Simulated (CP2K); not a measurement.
# Core excitations of glyoxal at the O K edge

The O K edge of one free molecule of glyoxal (C₂H₂O₂), computed by linear-response time-dependent DFT in CP2K (PBE with 45 % exact exchange, aug-cc-pVTZ basis) at a relaxed geometry; the core level is corrected by the GW2X method. Each line is drawn as a Gaussian of 0.4 eV full width. The dashed line marks the ionisation threshold.

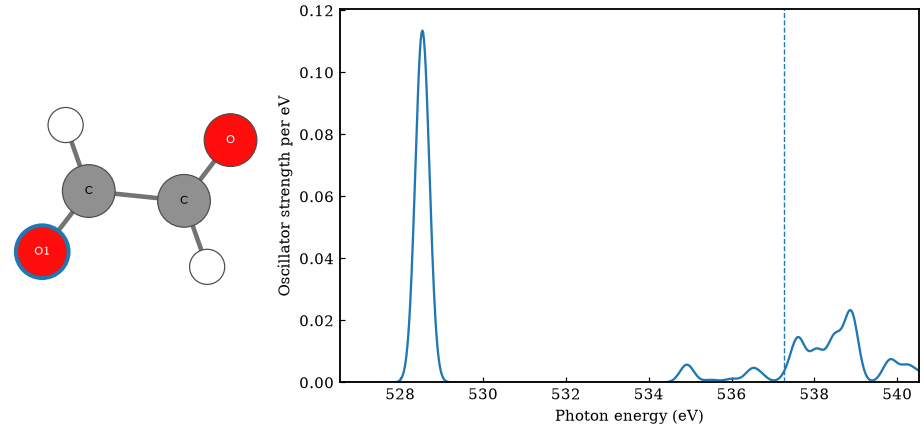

The first maximum lies at 528.5 eV, 8.7 eV below the threshold at 537.3 eV. O1 stands for two atoms with the same bonds; the curves are for one atom. Vibrations and relativity are left out; lines and thresholds can be off by up to about 3 eV. Above the threshold the continuum is cut into single lines by the finite basis, so their positions mean little.

Measured cost: 25 s on 2 threads of Arm Neoverse V2, shared host (CP2K, core-level spectrum, PBEh(45%), all-electron, C2H2O2, 6 atoms, basis aug-cc-pVTZ).
